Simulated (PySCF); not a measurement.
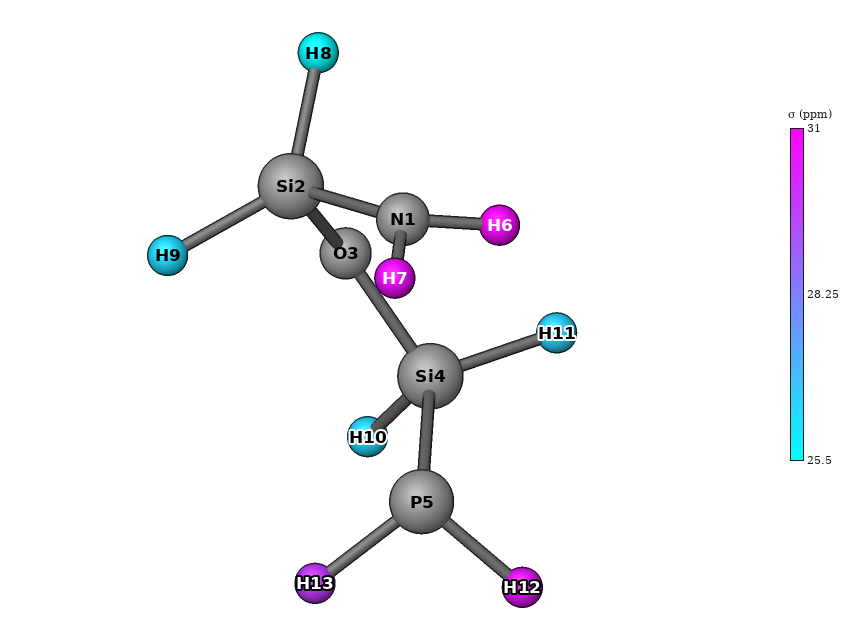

Atoms are coloured by their isotropic NMR shieldings (H only, the others grey). Geometry: a frame of a GFN2-xTB molecular-dynamics simulation, not a minimum. Properties computed with GIAO PBE0/pcSseg-1 NMR shielding, non-relativistic, gas phase (PySCF 2.14.0).

### Which H atom is the most shielded (lowest chemical shift)?

H6 (30.81 ppm).

### Which H atom is the least shielded (highest chemical shift)?

H8 (25.63 ppm).

### How wide is the range of H shifts?

5.18 ppm.

Give the isotropic NMR shieldings of the H atoms atom by atom.

```json
{"atom": "H6", "σ (ppm)": "30.81"}
{"atom": "H7", "σ (ppm)": "30.67"}
{"atom": "H8", "σ (ppm)": "25.63"}
{"atom": "H9", "σ (ppm)": "26.26"}
{"atom": "H10", "σ (ppm)": "26.34"}
{"atom": "H11", "σ (ppm)": "26.48"}
{"atom": "H12", "σ (ppm)": "30.49"}
{"atom": "H13", "σ (ppm)": "29.74"}
```

Timing: the PBE0/pcSseg-1 NMR shielding run behind this (13 atoms in its input) took 33 s of wall time on one thread (processor not recorded).
